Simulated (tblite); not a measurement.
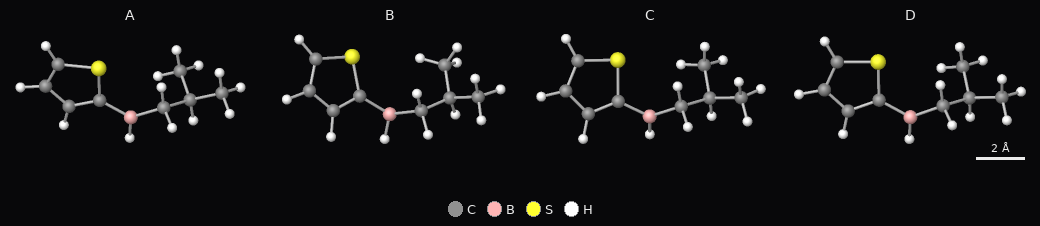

4 geometries from one relaxation of C8H13BS, in shuffled order. The picture is a ball-and-stick view, seen at a tilt.

The calculation used GFN2-xTB geometry optimisation, gas phase in tblite. 

> Put them in the order of the run, from the start to the converged end.

B, C, D, A. They are steps 0, 38, 68, 153, at +1.128 eV, +0.149 eV, +0.045 eV relative to the last. The largest move after the best rigid fit is that of the S atom, 1.49 Å. Largest moves by element: S 1.49 Å, H 1.44 Å, C 0.62 Å, B 0.59 Å. Near-neighbour distances that change, for instance: C–S 1.679 → 1.750 Å, B–C 1.576 → 1.526 Å, C–H 1.135 → 1.088 Å, C–S 1.665 → 1.708 Å. Bond angles that change, for instance: S–C–H 129.3° → 119.7°, B–C–S 130.4° → 122.4°, C–B–C 114.4° → 121.2°. Among other motions, torsion angles change about C–C by about 40°. Over 153 geometry steps the energy falls by 1.128 eV.

Timing: the GFN2-xTB geometry optimisation behind this (23 atoms in its input) took 5.5 s on one thread of Intel Xeon at 2.5 GHz, with a peak memory of 0.18 GiB. The host was shared with other jobs.
